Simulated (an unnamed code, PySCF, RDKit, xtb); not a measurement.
# C2H6O2: a search for the lowest isomer, part 2 of 2

Only the formula C2H6O2 is given. Aim: find the structure of lowest free energy at 400 K, then its properties.

xtb, the unnamed code and PySCF; isolated molecules.

## (11) The ranking

Energies in kcal/mol from c443a; G adds the thermal terms to the CCSD(T)/def2-TZVP energy. The columns left of the relaxed level are at the tight-binding geometries.

```csv
label,SMILES,spin,GFN2-xTB,HF/STO-3G,r2SCAN-D4/def2-SVP,B3LYP-D3(BJ)/def2-SVP,HF/def2-TZVP,MP2/def2-TZVP,CCSD(T)/def2-TZVP,G,share at equilibrium,T1
c443a,CC(O)O,singlet,0.0,0.0,0.0,0.0,0.0,0.0,0.0,0.0,100.0 %,0.011
c655a,OCCO,singlet,11.2,9.2,12.7,11.5,11.0,12.0,11.7,11.9,< 0.1 %,0.010
c966a,COCO,singlet,6.6,2.2,14.1,12.8,12.9,15.5,14.4,14.3,< 0.1 %,0.011
```

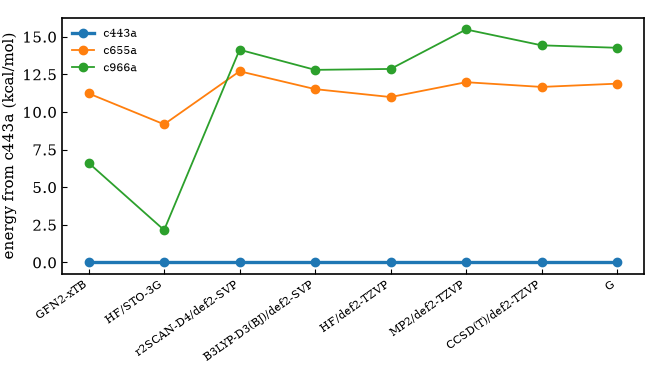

The finalists at each level, measured from c443a.

Lowest found: c443a, `CC(O)O`, a singlet of point group C1. Bond lengths: C1–C2 1.518 Å, C2–O3 1.405 Å, C2–O4 1.405 Å, C1–H5 1.100 Å, C1–H6 1.103 Å, C1–H7 1.099 Å, C2–H8 1.107 Å, O3–H9 0.969 Å, O4–H10 0.967 Å. Some angles: C1–C2–O3 112.6°, C1–C2–O4 107.3°, O3–C2–O4 111.6°, C1–C2–H8 110.3°, O3–C2–H8 104.1°, O4–C2–H8 110.9°, C2–C1–H5 110.8°, C2–C1–H6 109.5°, C2–C1–H7 110.3°, C2–O3–H9 107.2°.

```xyz
10

C    -0.0193    1.1340   -0.0889
C    -1.4592    0.7266   -0.3431
O    -2.3236    1.1216    0.6921
O    -1.8392    1.2836   -1.5757
H     0.6398    0.7582   -0.8852
H     0.0558    2.2343   -0.0791
H     0.3219    0.7416    0.8796
H    -1.5477   -0.3771   -0.3634
H    -2.2365    2.0821    0.7872
H    -2.7564    1.0217   -1.7360
```

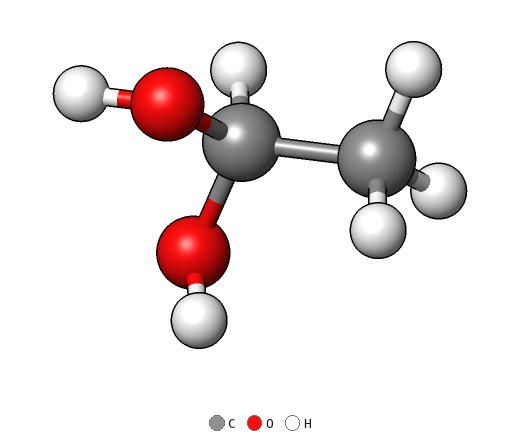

The lowest structure found, seen from a chosen angle (carbon grey, oxygen red, hydrogen white).

## (12) Density, orbitals and dipole (PBE0/def2-TZVPD)

Input file input.yaml:

```yaml
crystal:
  periodic: [false, false, false]
  atoms:
    - {symbol: C, position_ang: [-0.019322, 1.133972, -0.088851]}
    - {symbol: C, position_ang: [-1.459183, 0.726608, -0.343120]}
    - {symbol: O, position_ang: [-2.323592, 1.121592, 0.692120]}
    - {symbol: O, position_ang: [-1.839172, 1.283632, -1.575668]}
    - {symbol: H, position_ang: [0.639784, 0.758250, -0.885155]}
    - {symbol: H, position_ang: [0.055798, 2.234306, -0.079053]}
    - {symbol: H, position_ang: [0.321859, 0.741609, 0.879563]}
    - {symbol: H, position_ang: [-1.547682, -0.377132, -0.363412]}
    - {symbol: H, position_ang: [-2.236488, 2.082076, 0.787177]}
    - {symbol: H, position_ang: [-2.756411, 1.021707, -1.735985]}
basis:
  gaussian: {orbitals: def2-TZVPD}
hamiltonian: {xc: {name: PBE0}}
output: {forces: true, orbitals: {seedname: orbitals}}
```

The run is started by

```sh
$ dft run input.yaml --threads 2 --pin off --max-ram 4350MiB --events-out events.jsonl --progress --plain --runs-dir runs
```

The log of the run (excerpt; [...] marks lines left out):

```text
Warning: RAYON_NUM_THREADS=2 ignored (pool sized by the plan → 2); use --threads N
Functional definition: PBE0
  name "PBE0"
[...]
1022 factors; their error is unknown
[...]
mean field -6261.72597101 eV, -230.1141850843 hartree, gradient 1.2e-5 eV, S^2 0.000000; 0 other end points of the search recorded, 0 dependent functions left out
[...]
reference -6261.72601097 eV, -230.1141865527 hartree; 17, 17 occupied and 191, 191 virtual orbitals, 1022 factors
Total energy: -6261.72601097 eV, -230.1141865527 hartree
Atom 0 at    -0.019322     1.133972    -0.088851 Å, force     0.058718     0.082876    -0.022598 eV/Å
Atom 1 at    -1.459183     0.726608    -0.343120 Å, force     0.263675    -0.258417     0.109603 eV/Å
Atom 2 at    -2.323592     1.121592     0.692120 Å, force     0.092138     0.270410    -0.129624 eV/Å
Atom 3 at    -1.839172     1.283632    -1.575668 Å, force    -0.258450    -0.147369     0.104521 eV/Å
Atom 4 at     0.639784     0.758250    -0.885155 Å, force    -0.199483     0.082541     0.211790 eV/Å
Atom 5 at     0.055798     2.234306    -0.079053 Å, force    -0.013047    -0.286744     0.012956 eV/Å
Atom 6 at     0.321859     0.741609     0.879563 Å, force    -0.111835     0.093999    -0.270014 eV/Å
Atom 7 at    -1.547682    -0.377132    -0.363412 Å, force    -0.014697     0.334504    -0.024997 eV/Å
Atom 8 at    -2.236488     2.082076     0.787177 Å, force    -0.048606    -0.257214     0.009973 eV/Å
Atom 9 at    -2.756411     1.021707    -1.735985 Å, force     0.231586     0.085414    -0.001608 eV/Å
Dipole moment:     0.032354     0.025694     0.010427 e Å
```

It took 2 s on 2 threads of AMD EPYC 9R45 (Zen 5), shared host.

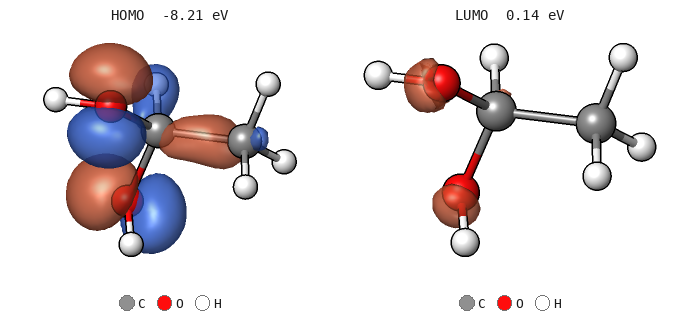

Frontier orbitals of this run, surfaces at ±0.2 Å^-3/2.

## (13) Frequencies after a tight-binding relaxation (GFN2-xTB)

Input file start.xyz:

```xyz
10
c443a
C     -0.019322     1.133972    -0.088851
C     -1.459183     0.726608    -0.343120
O     -2.323592     1.121592     0.692120
O     -1.839172     1.283632    -1.575668
H      0.639784     0.758250    -0.885155
H      0.055798     2.234306    -0.079053
H      0.321859     0.741609     0.879563
H     -1.547682    -0.377132    -0.363412
H     -2.236488     2.082076     0.787177
H     -2.756411     1.021707    -1.735985
```

The run is started by

```sh
$ xtb start.xyz --gfn 2 --ohess tight
```

The log of the run (excerpt; [...] marks lines left out):

```text
* xtb version 6.7.1
[...]
          :  # basis functions                  22          :
[...]
          :  # electrons                        26          :
[...]
          :  Hamiltonian                  GFN2-xTB          :
[...]
          :  net charge                          0          :
          :  unpaired electrons                  0          :
[...]
   *** convergence criteria satisfied after 10 iterations ***
[...]
   *** GEOMETRY OPTIMIZATION CONVERGED AFTER 6 ITERATIONS ***
[...]
   *** convergence criteria satisfied after 3 iterations ***
[...]
         ::                     SUMMARY                     ::
         :::::::::::::::::::::::::::::::::::::::::::::::::::::
         :: total energy             -15.468718178294 Eh    ::
         :: gradient norm              0.000189006766 Eh/a0 ::
         :: HOMO-LUMO gap             13.279060426369 eV    ::
         ::.................................................::
         :: SCC energy               -15.597708552010 Eh    ::
         :: -> isotropic ES            0.051869038629 Eh    ::
         :: -> anisotropic ES          0.000157271378 Eh    ::
         :: -> anisotropic XC         -0.001052935330 Eh    ::
         :: -> dispersion             -0.003664733482 Eh    ::
         :: repulsion energy           0.128990373716 Eh    ::
         :: add. restraining           0.000000000000 Eh    ::
         :: total charge               0.000000000000 e     ::
         :::::::::::::::::::::::::::::::::::::::::::::::::::::
[...]
        13        2.0000           -0.4283008             -11.6547 (HOMO)
        14                          0.0596957               1.6244 (LUMO)
[...]
molecular dipole:
                 x           y           z       tot (Debye)
 q only:        0.118       0.137       0.055
   full:        0.031       0.176       0.057       0.478
molecular quadrupole (traceless):
[...]
          | TOTAL ENERGY              -15.468718178294 Eh   |
          | TOTAL ENTHALPY            -15.380784042652 Eh   |
          | TOTAL FREE ENERGY         -15.414040367028 Eh   |
          | GRADIENT NORM               0.000189002644 Eh/α |
[...]
```

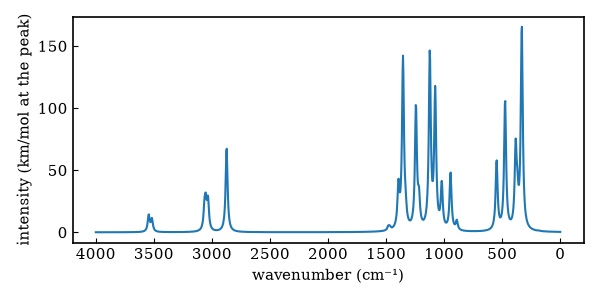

Harmonic infrared spectrum, unscaled, lines broadened by 10 cm⁻¹.

## (14) Electronic excitations (TD-B3LYP/def2-SVPD)

An in-house driver calls PySCF's response routines at TD-B3LYP/def2-SVPD; it has no typed input.

The log of the run:

```text
coarse grid: 8064 points
cycle   1  E = -229.9375508217  dE =  3.845e-01  |g| = 8.502e-01  |ddm| = 3.833e+00
cycle   2  E = -229.7472486463  dE =  1.903e-01  |g| = 1.320e+00  |ddm| = 1.762e+00
cycle   3  E = -230.0743243487  dE = -3.271e-01  |g| = 8.155e-02  |ddm| = 1.075e+00
cycle   4  E = -230.0755117719  dE = -1.187e-03  |g| = 3.411e-02  |ddm| = 1.257e-01
cycle   5  E = -230.0757922866  dE = -2.805e-04  |g| = 5.538e-03  |ddm| = 4.308e-02
cycle   6  E = -230.0757985424  dE = -6.256e-06  |g| = 1.566e-03  |ddm| = 8.191e-03
final grid: 77064 points
cycle   7  E = -230.1253752365  dE = -2.960e-05  |g| = 4.869e-03  |ddm| = 6.991e-02
cycle   8  E = -230.1253704551  dE =  4.781e-06  |g| = 6.931e-03  |ddm| = 1.124e-02
cycle   9  E = -230.1253804466  dE = -9.991e-06  |g| = 7.356e-04  |ddm| = 5.975e-03
cycle  10  E = -230.1253805506  dE = -1.040e-07  |g| = 1.748e-04  |ddm| = 7.583e-04
cycle  11  E = -230.1253805564  dE = -5.783e-09  |g| = 5.535e-05  |ddm| = 2.039e-04
cycle  12  E = -230.1253805569  dE = -5.112e-10  |g| = 1.840e-05  |ddm| = 5.655e-05
converged SCF energy = -230.1253805569

Static polarisability (au): isotropic 38.105, principal 35.950 38.144 40.221

Singlet excitations
state   eV       nm        f      main configurations
  1   7.1096    174.4   0.03322   H->L 0.97
  2   7.6610    161.8   0.00664   H->L+1 0.75, H-1->L 0.22
  3   8.0349    154.3   0.03154   H-1->L 0.73, H->L+1 0.21
  4   8.2827    149.7   0.01051   H->L+2 0.77, H-2->L 0.11
  5   8.3446    148.6   0.01995   H-2->L 0.87, H->L+2 0.10
  6   8.6574    143.2   0.03724   H-1->L+1 0.82, H->L+3 0.10
  7   8.7026    142.5   0.02539   H->L+3 0.86
  8   8.9682    138.2   0.02036   H-2->L+1 0.91

Triplet excitations (Tamm-Dancoff, eV): 6.8570 7.3559 7.8676
```

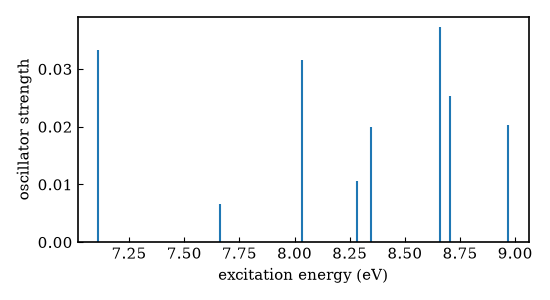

Vertical excitations as sticks.

The roots found:

```csv
excited state,energy (eV),strength
1,7.110,0.0332
2,7.661,0.0066
3,8.035,0.0315
4,8.283,0.0105
5,8.345,0.0199
6,8.657,0.0372
7,8.703,0.0254
8,8.968,0.0204
```

## (15) NMR shieldings (GIAO PBE0/pcSseg-1)

An in-house driver calls PySCF's response routines at GIAO PBE0/pcSseg-1; it has no typed input.

The log of the run:

```text
coarse grid: 8064 points
cycle   1  E = -229.8277064626  dE =  4.144e-01  |g| = 8.228e-01  |ddm| = 2.528e+00
cycle   2  E = -229.7434115969  dE =  8.429e-02  |g| = 1.091e+00  |ddm| = 1.199e+00
cycle   3  E = -229.9479646756  dE = -2.046e-01  |g| = 6.196e-02  |ddm| = 7.172e-01
cycle   4  E = -229.9486294056  dE = -6.647e-04  |g| = 2.585e-02  |ddm| = 5.670e-02
cycle   5  E = -229.9487872978  dE = -1.579e-04  |g| = 4.226e-03  |ddm| = 2.124e-02
cycle   6  E = -229.9487910811  dE = -3.783e-06  |g| = 4.511e-04  |ddm| = 3.182e-03
final grid: 77064 points
cycle   7  E = -229.9925575652  dE = -1.960e-05  |g| = 9.777e-03  |ddm| = 1.555e-02
cycle   8  E = -229.9925427607  dE =  1.480e-05  |g| = 1.336e-02  |ddm| = 1.322e-02
cycle   9  E = -229.9925752212  dE = -3.246e-05  |g| = 5.030e-04  |ddm| = 7.665e-03
cycle  10  E = -229.9925752683  dE = -4.708e-08  |g| = 1.658e-04  |ddm| = 4.485e-04
cycle  11  E = -229.9925752744  dE = -6.113e-09  |g| = 1.932e-05  |ddm| = 1.290e-04
cycle  12  E = -229.9925752744  dE = -5.002e-11  |g| = 1.123e-05  |ddm| = 1.995e-05
converged SCF energy = -229.9925752744

GIAO shielding tensors (ppm)
atom      isotropic    diamagn.    paramagn.     s11        s22        s33       span
  0 C      157.863     248.840     -90.977    140.829    147.015    185.744     44.915
  1 C       91.354     243.748    -152.394     65.123     98.110    110.829     45.706
  2 O      221.271     387.584    -166.313    169.777    231.543    262.493     92.715
  3 O      226.492     385.306    -158.814    165.244    245.416    268.817    103.574
  4 H       29.761      30.420      -0.659     26.059     27.443     35.782      9.723
  5 H       30.224      29.667       0.557     27.772     28.562     34.338      6.566
  6 H       30.055      30.777      -0.722     26.574     27.849     35.742      9.167
  7 H       26.305      30.536      -4.231     23.622     24.948     30.344      6.723
  8 H       30.504      30.646      -0.142     24.616     27.822     39.073     14.457
  9 H       29.895      29.372       0.523     22.871     26.021     40.792     17.921
```

Isotropic shieldings, averaged over atoms that the bond graph makes equivalent (absolute, not shifts):

| atoms | shielding (ppm) |
| --- | --- |
| C1 | 157.9 |
| C2 | 91.4 |
| O3, O4 | 223.9 |
| H5, H6, H7 | 30.01 |
| H8 | 26.30 |
| H9, H10 | 30.20 |

## (16) The cation at the same geometry (PBE0/def2-TZVPD)

Changes to input.yaml since step 12:

```diff
@@ -14,4 +14,9 @@
 basis:
-  gaussian: {orbitals: def2-TZVPD}
-hamiltonian: {xc: {name: PBE0}}
-output: {forces: true, orbitals: {seedname: orbitals}}
+  gaussian:
+    orbitals: def2-TZVPD
+magnetization:
+  spin_polarized: true
+  initial_magnetization: 1
+total_charge: 1
+hamiltonian:
+  xc: pbe0
```

The run is started by

```sh
$ dft run input.yaml --threads 2 --pin off --max-ram 4350MiB --events-out events.jsonl --progress --plain --runs-dir runs
```

The log of the run:

```text
Warning: RAYON_NUM_THREADS=2 ignored (pool sized by the plan → 2); use --threads N
[... 2 set-up lines as earlier in the session ...]
  parameter a = 0.25
  parameter kappa = 0.804
  parameter beta = 0.06672455060314922
  exchange = (1 - a)*pbe_x(kappa = kappa, mu = beta*pi^2/3) + a*exact_x
  correlation = pbe_c(beta = beta)
1022 factors; their error is unknown
mean field evaluation 1: about -6238.8605 eV, gradient 5.8e1 eV
mean field evaluation 2: about -6230.7023 eV, gradient 7.4e1 eV
mean field evaluation 4: about -6250.6991 eV, gradient 1.1e1 eV
mean field evaluation 8: about -6251.1332 eV, gradient 4.5e-1 eV
mean field evaluation 16: about -6251.1267 eV, gradient 5.9e-3 eV
mean field evaluation 32: about -6251.0469 eV, gradient 4.5e0 eV
mean field -6251.12666693 eV, -229.7246678438 hartree, gradient 5.5e-5 eV, S^2 0.757221; 4 other end points of the search recorded, 0 dependent functions left out
reference -6251.12670026 eV, -229.7246690687 hartree; 17, 16 occupied and 191, 192 virtual orbitals, 1022 factors
Total energy: -6251.12670026 eV, -229.7246690687 hartree
```

Run time: 4.8 s. Hardware: 2 threads of AMD EPYC 9R45 (Zen 5), shared host; peak memory 0.51 GiB.

Difference from the parent: 10.60 eV.

## (17) The anion at the same geometry (PBE0/def2-TZVPD)

Changes to input.yaml since step 16:

```diff
@@ -14,9 +14,6 @@
 basis:
-  gaussian:
-    orbitals: def2-TZVPD
-magnetization:
-  spin_polarized: true
-  initial_magnetization: 1
-total_charge: 1
-hamiltonian:
-  xc: pbe0
+  gaussian: {orbitals: def2-TZVPD}
+total_charge: -1
+hamiltonian: {xc: {name: PBE0}}
+magnetization: {spin_polarized: true, initial_magnetization: 1}
+scf: {lower_state_search: "off"}
```

The run is started by

```sh
$ dft run input.yaml --threads 2 --pin off --max-ram 4350MiB --events-out events.jsonl --progress --plain --runs-dir runs
```

The log of the run (excerpt; [...] marks lines left out):

```text
Warning: RAYON_NUM_THREADS=2 ignored (pool sized by the plan → 2); use --threads N
[... 2 set-up lines as earlier in the session ...]
[...]
1022 factors; their error is unknown
[...]
a density is far from that of the atoms, so the factors are made again for it
1498 factors; integrals over basis functions are off by at most 1.0e-3 eV
mean field -6260.67076917 eV, -230.0754071321 hartree, gradient 1.9e-6 eV, S^2 0.750226; 0 other end points of the search recorded, 0 dependent functions left out
reference -6260.67079735 eV, -230.0754081674 hartree; 18, 17 occupied and 190, 191 virtual orbitals, 1498 factors
Total energy: -6260.67079735 eV, -230.0754081674 hartree
Checks for a lower state left out: stability, starts, cluster_reference, orbital_swaps, neighbouring_geometries, increment
```

Wall time 4.5 s (2 threads of AMD EPYC 9R45 (Zen 5), shared host); peak memory 0.56 GiB.

Parent less the species with the added electron: -1.06 eV. The extra electron isn't bound at this geometry, so the number measures the basis, not the molecule.

## (18) The triplet at the same geometry (PBE0/def2-TZVPD)

Input file input.yaml:

```yaml
crystal:
  periodic: [false, false, false]
  atoms:
    - symbol: C
      position_ang: [-0.019322, 1.133972, -0.088851]
    - symbol: C
      position_ang: [-1.459183, 0.726608, -0.343120]
    - symbol: O
      position_ang: [-2.323592, 1.121592, 0.692120]
    - symbol: O
      position_ang: [-1.839172, 1.283632, -1.575668]
    - symbol: H
      position_ang: [0.639784, 0.758250, -0.885155]
    - symbol: H
      position_ang: [0.055798, 2.234306, -0.079053]
    - symbol: H
      position_ang: [0.321859, 0.741609, 0.879563]
    - symbol: H
      position_ang: [-1.547682, -0.377132, -0.363412]
    - symbol: H
      position_ang: [-2.236488, 2.082076, 0.787177]
    - symbol: H
      position_ang: [-2.756411, 1.021707, -1.735985]
basis:
  gaussian: {orbitals: def2-TZVPD}
magnetization: {spin_polarized: true, initial_magnetization: 2}
hamiltonian: {xc: {name: PBE0}}
```

The run is started by

```sh
$ dft run input.yaml --threads 2 --pin off --max-ram 4350MiB --events-out events.jsonl --progress --plain --runs-dir runs
```

The log of the run (excerpt; [...] marks lines left out):

```text
Warning: RAYON_NUM_THREADS=2 ignored (pool sized by the plan → 2); use --threads N
[... 7 set-up lines as earlier in the session ...]
1022 factors; their error is unknown
mean field evaluation 1: about -6248.7427 eV, gradient 3.7e1 eV
mean field evaluation 2: about -6244.9921 eV, gradient 4.8e1 eV
mean field evaluation 4: about -6254.6844 eV, gradient 4.9e0 eV
mean field evaluation 8: about -6254.7961 eV, gradient 1.9e-1 eV
mean field evaluation 16: about -6254.7871 eV, gradient 1.5e-2 eV
mean field evaluation 32: about -6254.7871 eV, gradient 5.3e-5 eV
mean field -6254.78713420 eV, -229.8591875349 hartree, gradient 5.1e-6 eV, S^2 2.007684; 5 other end points of the search recorded, 0 dependent functions left out
reference -6254.78717028 eV, -229.8591888608 hartree; 18, 16 occupied and 190, 192 virtual orbitals, 1022 factors
Total energy: -6254.78717028 eV, -229.8591888608 hartree
```

Run time: 8.4 s. Hardware: 2 threads of AMD EPYC 9R45 (Zen 5), shared host; peak memory 0.7 GiB.

It lies 6.94 eV above the singlet.

## (19) Stability of the closed-shell solution (PBE0/def2-SVP)

Input file input.xyz:

```xyz
10
C2H6O2
C     -0.019322     1.133972    -0.088851
C     -1.459183     0.726608    -0.343120
O     -2.323592     1.121592     0.692120
O     -1.839172     1.283632    -1.575668
H      0.639784     0.758250    -0.885155
H      0.055798     2.234306    -0.079053
H      0.321859     0.741609     0.879563
H     -1.547682    -0.377132    -0.363412
H     -2.236488     2.082076     0.787177
H     -2.756411     1.021707    -1.735985
```

Input file run.py:

```python
from pyscf import gto, dft

molecule = gto.M(
    atom='input.xyz',
    max_memory=3100,
    verbose=3,
    basis='def2-svp',
    charge=0,
    spin=0,
)

calc0 = dft.RKS(molecule)
calc0.xc = 'pbe0'
calc0 = calc0.density_fit(auxbasis='def2-universal-jkfit')
calc0.max_cycle = 100
calc0.grids.level = 3
calc0.kernel()
if not calc0.converged:
    calc0 = calc0.newton().run(calc0.mo_coeff, calc0.mo_occ)

e_tot = calc0.e_tot
print('E(%s) = %.9f' % ('PBE0', e_tot))
mo_i, mo_e, stable_i, stable_e = calc0.stability(internal=True, external=True, return_status=True)
print('stable: internal', stable_i, 'external', stable_e)
```

The run is started by

```sh
$ OMP_NUM_THREADS=2 python run.py
```

The log of the run:

```text
converged SCF energy = -229.842807439677
E(PBE0) = -229.842807440
<class 'pyscf.df.df_jk.DFRKS'> wavefunction is stable in the internal stability analysis
<class 'pyscf.df.df_jk.DFRKS'> wavefunction is stable in the real -> complex stability analysis
<class 'pyscf.df.df_jk.DFRKS'> wavefunction is stable in the RHF/RKS -> UHF/UKS stability analysis
stable: internal True external True
```

## (20) Summary of results

This closing draws on all 2 parts.

```
                                                        quantity                                                                  value
                                          lowest structure found                                                    CC(O)O, singlet, C1
                                                   next finalist                               OCCO, singlet, 11.9 kcal/mol higher in G
                       share at equilibrium, among the finalists                                                                100.0 %
                                                          funnel  6 starts, 6 minima at GFN2-xTB, 9 screening runs, 5 relaxed, 3 ranked
harmonic wavenumbers, lowest and highest (B3LYP-D3(BJ)/def2-SVP)                                                      253 and 3804 cm⁻¹
                             rotational constants, same geometry                                            0.3107, 0.2892, 0.1705 cm⁻¹
                                 dipole moment (PBE0/def2-TZVPD)                                                                 0.20 D
                                   HOMO energy (PBE0/def2-TZVPD)                                                               -8.21 eV
                                   LUMO energy (PBE0/def2-TZVPD)                                                                0.14 eV
                                 HOMO–LUMO gap (PBE0/def2-TZVPD)                                                                8.35 eV
                          lowest excitation (TD-B3LYP/def2-SVPD)                                                    7.11 eV (f = 0.033)
                    strongest of the states computed, same level                                                    8.66 eV (f = 0.037)
             lowest triplet excitation, same level, Tamm-Dancoff                                                                6.86 eV
                                      vertical ionisation energy                                                               10.60 eV
                                      vertical electron affinity                     -1.06 eV (unbound: the value depends on the basis)
                                   vertical triplet less singlet                                                               +6.94 eV
```

In words: `CC(O)O` comes out lowest. The margin of 11.9 kcal/mol over the next finalist is beyond the usual error of the last level; it says nothing of structures that weren't ranked. GFN2-xTB, HF/STO-3G, r2SCAN-D4/def2-SVP, B3LYP-D3(BJ)/def2-SVP, HF/def2-TZVP and MP2/def2-TZVP already put its bonding pattern lowest among the structures in one piece. The search is not exhaustive (a finite list of starts, one conformer a finalist), so a lower isomer can't be ruled out. Patterns outside the rules of the enumeration were met only by chance.
